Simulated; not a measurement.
# A ladder of settings on glassy 77SiO2-6SrO-3MgO-10CaO-3Fe2O3 (mol %) (89 atoms), part 4 of 4

Aim: see how far forces, energy, pressure and gap of glassy 77SiO2-6SrO-3MgO-10CaO-3Fe2O3 (mol %) (89 atoms) move when the settings change, and what each change costs. A setting counts as converged where the r.m.s. difference of forces stays under 1 % of the r.m.s. force.

Kohn-Sham DFT, PBE, PAW (set soft_2), plane waves.

The cell: 24 Si, 2 Sr, 1 Mg, 3 Ca, 2 Fe and 57 O. The quench rate of 100 K/ps far exceeds what a furnace or splat quench reaches. The starting topology of bonds comes from the classical model. Without a Hubbard term or exact exchange, open shells on Fe are likely too delocalised. Only the Γ point is sampled in the main run, in a cell whose shortest periodic width is 11 Å.

So far. Step 8 (Support functions medium): Forces differ from the reference by 0.72 meV/Å r.m.s., 0.077 % of their size, well within a tolerance of 1 %; the energy by -4.7 meV/atom. It took 3.1 min and 26 cycles; the reference's time can't be set against it, since the two runs asked for unlike analyses. Step 9 (Another setting: hamiltonian.xc = "pbesol"): Forces differ from the reference by 58 meV/Å r.m.s., 6.2 % of their size; the pressure by -3.2 GPa and the gap by -0.017 eV.

## 11. What the reference run shows

With the settings judged, the reference run is read for its physics.

Length of the force by element:

```
element  coordination  atoms  mean length of the force (eV/Å)  spread  least   most
     Ca           all      3                             1.06   0.398  0.639   1.60
     Fe           all      2                             0.98   0.127  0.853   1.11
     Mg           all      1                            0.856       0  0.856  0.856
      O           all     57                             1.52   0.629  0.351   3.17
     Si           all     24                             1.54   0.712  0.215   2.79
     Sr           all      2                            0.744   0.155  0.589  0.899
```

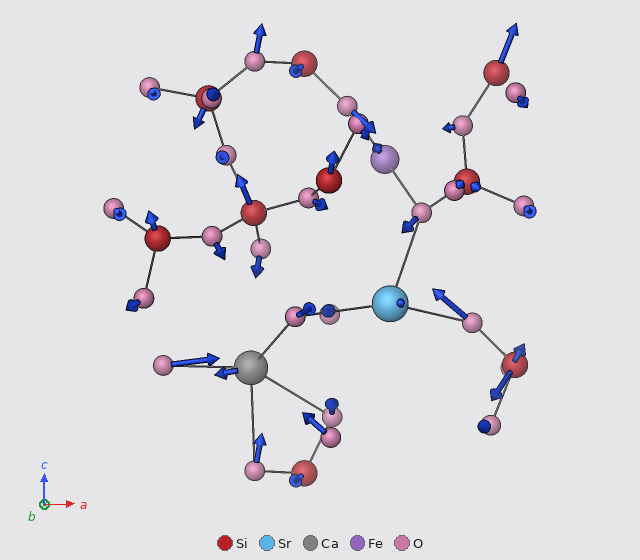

Forces as arrows; the longest in the cell is 3.17 eV/Å. Drawn is a slice 4 Å thick, seen along the normal of the ac plane. Bonds to atoms that aren't drawn are left out.

Löwdin charges by element (they lack the spilled electrons, 0.075 e an atom on average):

```
element  coordination  atoms  mean charge (e)  spread  least    most
     Ca           all      3             1.76  8.0e-4   1.76    1.77
     Fe           all      2             1.54  0.0037   1.53    1.54
     Mg           all      1             1.64       0   1.64    1.64
      O           all     57           -0.851  0.0749  -1.04  -0.777
     Si           all     24             1.73  0.0355   1.66    1.80
     Sr           all      2             1.82  0.0097   1.81    1.83
```

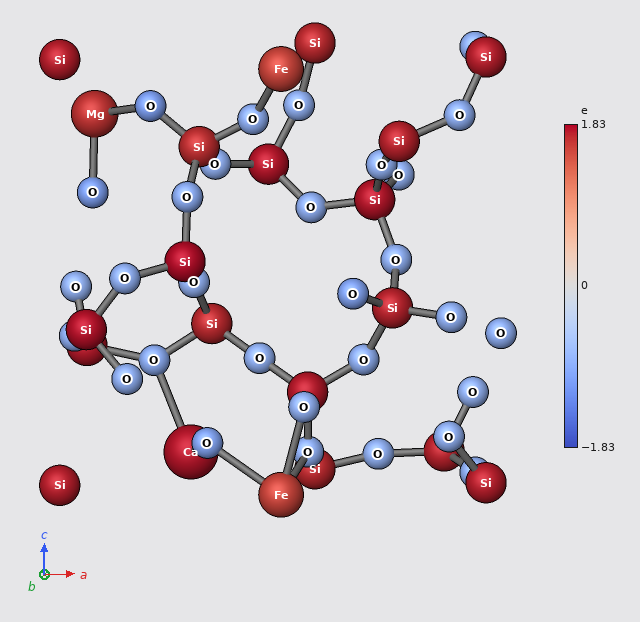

Atoms coloured by Löwdin charge. Drawn is a slice 5 Å thick, seen along the normal of the ac plane. Bonds to atoms that aren't drawn are left out.

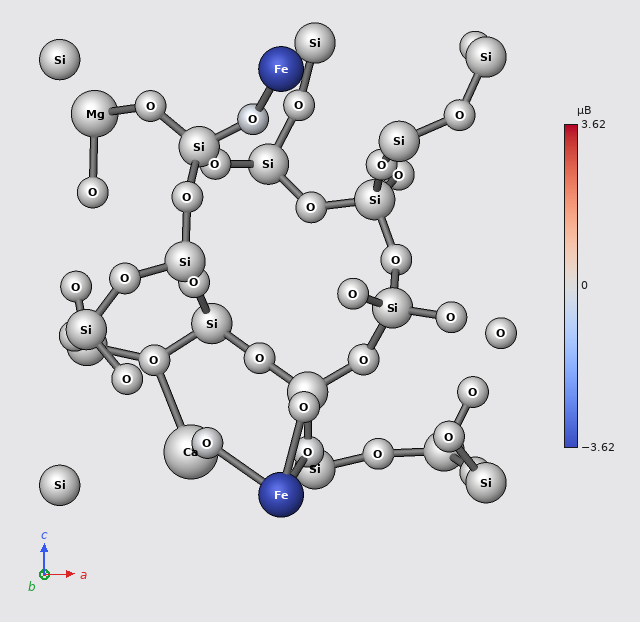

Atoms coloured by their magnetic moment. Drawn is a slice 5 Å thick, seen along the normal of the ac plane. Bonds to atoms that aren't drawn are left out.

Magnetic moments by element:

```
element  coordination  atoms  mean moment (μB)  spread    least     most
     Ca           all      3           -4.0e-4  3.0e-4  -8.0e-4  -1.0e-4
     Fe           all      2           -0.0074    3.61    -3.62     3.60
     Mg           all      1           -1.0e-4       0  -1.0e-4  -1.0e-4
      O           all     57           -2.0e-4  0.0501   -0.182    0.175
     Si           all     24                 0  0.0015  -0.0045   0.0054
     Sr           all      2            1.0e-4   0.001  -9.0e-4    0.001
```

States in the cell by windows of 1 eV, zero at the Fermi level; the larger projections on atomic orbitals stand beside the total:

```
from (eV)  to (eV)  total up  total down   O p  Si p  Fe d   O s
      -18      -17      13.4        12.5   0.4   1.8   0.1  12.2
      -17      -16       3.2         3.3   0.1   0.9   0.0   4.7
      -16      -12       0.0         0.0   0.0   0.0   0.0   0.0
      -12      -11       1.1         1.1   1.4   0.1   0.0   0.1
      -11      -10       5.8         5.8   7.8   0.6   0.0   0.5
      -10       -9       6.1         6.1   8.5   1.1   0.0   0.6
       -9       -8       8.2         8.2  12.0   2.3   0.0   0.5
       -8       -7      16.1        15.1  23.7   5.6   0.4   0.4
       -7       -6       7.7         9.3  12.7   2.1   1.1   0.4
       -6       -5      22.9        21.2  35.4   3.5   2.0   1.7
       -5       -4      29.5        29.6  50.2   2.7   2.7   1.5
       -4       -3      27.1        28.6  49.8   1.7   2.0   0.9
       -3       -2      27.8        26.6  49.9   1.0   1.6   0.5
       -2       -1      18.7        17.8  33.2   0.8   1.4   0.3
       -1        0       5.0         6.7  10.5   0.2   0.7   0.1
        0        1       0.3         3.3   0.6   0.0   2.9   0.0
        1        2       2.7         1.7   0.7   0.0   3.4   0.1
        2        3       3.0         1.0   0.5   0.1   1.4   0.4
        3        4       2.6         2.5   0.2   0.3   0.0   0.3
        4        5      11.3        11.1   0.8   2.1   0.0   1.0
```

Between -26 and -18 eV lie 112 more states.

The stored curve holds about 496 of the 530 electrons; the rest, give or take the few that broadening carries across the Fermi level, lie in deeper levels below its range.

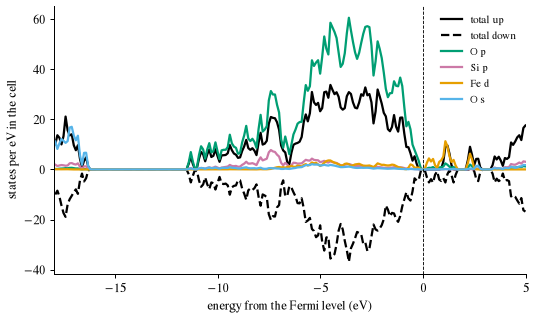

Total and projected density of states, with the broadening of the input. Down spins are drawn downwards.

Not all projections were asked for or kept, so they needn't add up to the total.

The levels nearest the highest filled one (over half full), pooled over k-points and spins:

```
level less the highest filled one (eV)  occupation
                                -0.406           1
                                -0.378           1
                                -0.336           1
                                -0.243           1
                                -0.148           1
                                     0           1
                                 0.527           0
                                 0.744           0
                                  1.10           0
                                  1.34           0
                                  1.34           0
                                  1.42           0
```

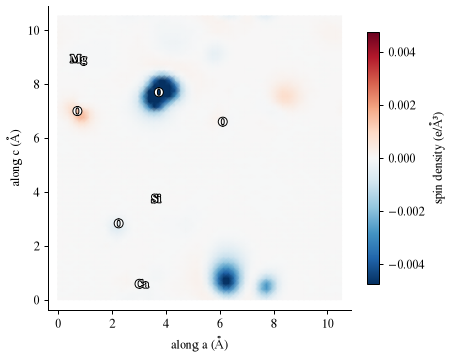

Spin density in the ac plane at fractional y = 0.614, with atoms of Si and Mg and Ca and O within 0.2 Å of it.

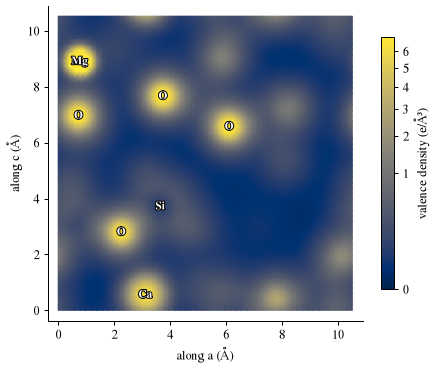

Valence density in the ac plane at fractional y = 0.614, with atoms of Si and Mg and Ca and O within 0.2 Å of it. It is the smooth field of the valence electrons, not physical close to the nuclei. The colour scale is stretched toward low values.

Mean Löwdin charges: Ca +1.76, Fe +1.54, Mg +1.64, O -0.85, Si +1.73, Sr +1.82 e (they miss 1.3 % of the electrons, so they add up to more than the cell's charge). The cell holds a total moment of 0 μB, from site moments of up to 3.6 μB that point both ways; no search proves this magnetic order the lowest. The largest share in the top eV of filled states is O p (93 % of the projected weight), and in the lowest eV of empty states Fe d (81 % of the projected weight).

## 12. Local order

Bonds and neighbours are counted at the geometry of the runs.

Density 2.88 g/cm³, 13.09 Å³ an atom.

Pair distribution functions g(r), in bins of 0.2 Å:

```
r (Å)  total   O-O  O-Si  O-Ca  O-Fe  O-Sr  O-Mg
 1.50   1.33  0.00  3.85  0.00  0.00  0.00  0.00
 1.70   2.97  0.00  8.61  0.00  0.00  0.00  0.00
 1.90   0.28  0.00  0.00  0.00  6.66  0.00  6.35
 2.10   0.06  0.00  0.00  0.00  0.99  0.00  1.89
 2.30   0.20  0.05  0.06  1.47  2.43  0.00  1.44
 2.50   1.34  2.66  0.05  3.53  0.67  1.84  0.00
 2.70   1.50  3.36  0.05  1.14  0.00  2.23  0.00
 2.90   0.86  1.31  0.28  1.25  0.00  0.48  0.00
 3.10   1.03  0.78  0.59  1.44  0.85  0.85  0.00
 3.30   0.76  0.71  0.53  0.74  0.39  0.39  1.52
 3.50   0.81  0.68  1.02  0.44  0.65  1.35  1.33
 3.70   1.08  0.61  1.56  0.39  1.19  1.48  1.75
 3.90   1.07  0.58  1.79  0.89  0.80  0.81  0.56
 4.10   1.20  0.69  1.82  0.80  2.19  1.22  1.97
 4.30   1.22  0.82  1.54  1.47  1.98  1.98  1.32
 4.50   0.96  1.08  0.85  1.06  1.00  0.58  1.19
 4.70   0.97  1.30  0.52  1.46  0.91  0.92  0.73
 4.90   0.94  1.12  0.59  1.68  0.85  1.35  1.36
 5.10   1.12  1.56  0.74  0.74  0.30  1.41  0.62
```

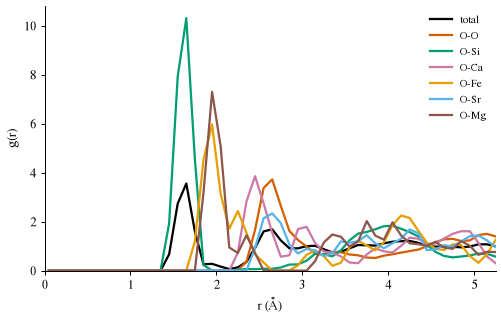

Pair distribution functions, lightly smoothed.

The surroundings of O52, which bears the longest force, nearest first, numbered as they follow in the input and with coordinates relative to it.

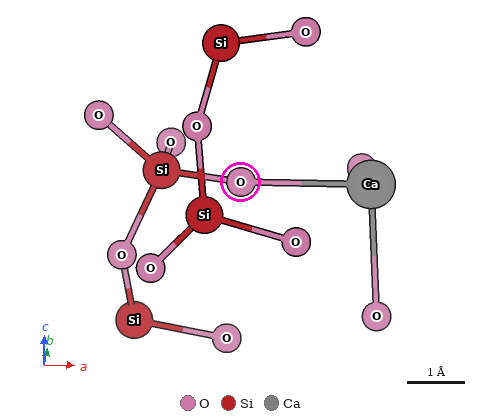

The atoms of the table, within 3.7 Å (arrows a, b, c point along x, y, z); some may hide others; the central atom is ringed.

```
atom      x      y      z  distance (Å)  Löwdin charge (e)  moment (μB)     Fx     Fy  Fz (eV/Å)
 O52   0.00   0.00   0.00          0.00              -0.96         0.00   2.98  -0.97       0.46
 Si2  -1.46   0.50  -0.08          1.55               1.67         0.00  -1.09   1.64      -1.97
Ca28   2.28   0.44  -0.11          2.32               1.77         0.00  -1.45   0.56      -0.34
Si17  -0.41  -2.54   0.49          2.62               1.76         0.00   1.05  -0.83       0.16
 O88  -1.45   2.16  -0.30          2.62              -0.82         0.00   0.69   0.77       1.06
 O48  -2.11   0.11  -1.60          2.65              -0.81         0.00  -0.58  -1.53       0.04
 O85  -0.62  -1.84   1.89          2.71              -0.79         0.00  -0.77   0.84      -0.61
 O34  -1.38  -2.23  -0.74          2.73              -0.78         0.00  -0.35   0.38       0.35
 O87  -2.57   0.29   1.02          2.78              -1.04         0.00  -2.18  -0.56       1.90
 O59   1.25  -2.69   0.13          2.97              -0.86         0.00   0.16   0.40      -0.96
 O58   1.90   2.67  -0.84          3.38              -0.98         0.00   0.78  -3.00       0.58
 O35  -0.29   0.84  -3.45          3.57              -0.82         0.00   0.40   1.13      -0.58
 O73   1.19  -0.83   3.38          3.68              -0.80         0.00   0.60   0.29      -1.10
 O64   2.39   0.63  -2.78          3.72              -0.82         0.00   0.35  -0.16       1.89
 Si8  -0.25  -1.52   3.40          3.73               1.73         0.00  -0.43  -0.53       1.26
Si11  -1.93   0.68  -3.12          3.73               1.74         0.00   1.01  -0.12       2.54
```

## 13. Outcome

```
free energy per atom                             : -799.0313 eV/atom
pressure                                         : 5.323 GPa
r.m.s. force component                           : 0.9298 eV/Å
gap (highest filled to lowest empty level) : 0.5266 eV
wall time of the 8 DFT runs                      : 9.7 min
```

In words: Tightening the reference moves its forces by 0.067 % with a cutoff of 600 eV and 0.50 % with the k-mesh 2×2×2, within the tolerance. Of the other numerical variants, support functions medium (0.077 %) stays within 1 % of the reference. Among the changes of functional, dispersion, potentials or spin set against this reference that can be judged, functional RPBE moves the forces most, by 63 meV/Å r.m.s. (6.8 %). Left aside here: hamiltonian.xc = "pbesol" (58 meV/Å). At 89 atoms the run with support functions medium takes roughly 7.0 times the time of plane waves (whose run also made extra analyses, so the like-for-like ratio is larger), in 26 SCF cycles against 22. In energy the support functions at preset levels lie below plane waves at 420 eV. Their grid holds more waves than that cutoff, so part of the difference is likely the reference's own basis error.

Filled and empty levels are parted by 0.527 eV (at Γ alone); a semilocal functional tends to put such gaps too low. In a disordered cell it changes from sample to sample, and tail or defect levels can set it. The cell holds a total moment of 0 μB, from site moments of up to 3.6 μB that point both ways; no search proves this magnetic order the lowest.

Caveats: In the spin-polarised runs the search for a state of lower energy was switched off. The geometry was minimised with a classical potential after classical dynamics and isn't relaxed at this level: its force components are 0.93 eV/Å r.m.s. The run was spin polarised, started with 1 moments up and 1 down in a pattern of our own, ending at 0.0 μB in the cell; that starting order needn't be the real material's, and it bears on forces, charges and levels. With open d shells in the cell, the gap can be one between d levels of these ions, not the gap of the host. The pressure of 5.3 GPa belongs to a cell and atoms that aren't relaxed at this level.

Measured cost of this study's runs, whether or not they are used above (SCF and DOS, Sr2Ca3MgFe2Si24O57, 89 atoms), all on 8 threads of Intel Xeon Platinum 8488C (Sapphire Rapids), shared host:

| level | k-mesh | cutoff | wall time |
| --- | --- | --- | --- |
| PBE, spin-polarised | 1×1×1 | 420 eV | 27 s |
| PBE, spin-polarised | 1×1×1 | 930 eV | 77 s |
| RPBE, spin-polarised | 1×1×1 | 420 eV | 25 s |
| PBE, spin-polarised | 2×2×2 | 420 eV | 2.8 min |
| – | 1×1×1 | 420 eV | 38 s |
| PBE, spin-polarised | 1×1×1 | 600 eV | 42 s |
| PBE, medium-accuracy support functions, spin-polarised | 1×1×1 | 464 eV | 3.1 min |
| PBEsol, spin-polarised | 1×1×1 | 420 eV | 19 s |

[Logs are printed without paths, hosts, clocks, repeated set-up lines and the standing remarks that a program may print on its own settings, such as how far it seeks lower states.]

[Hosts, paths, dates, database ids (printed as entryN), source tags and the programs' standing remarks are cut or masked in the printed files.]
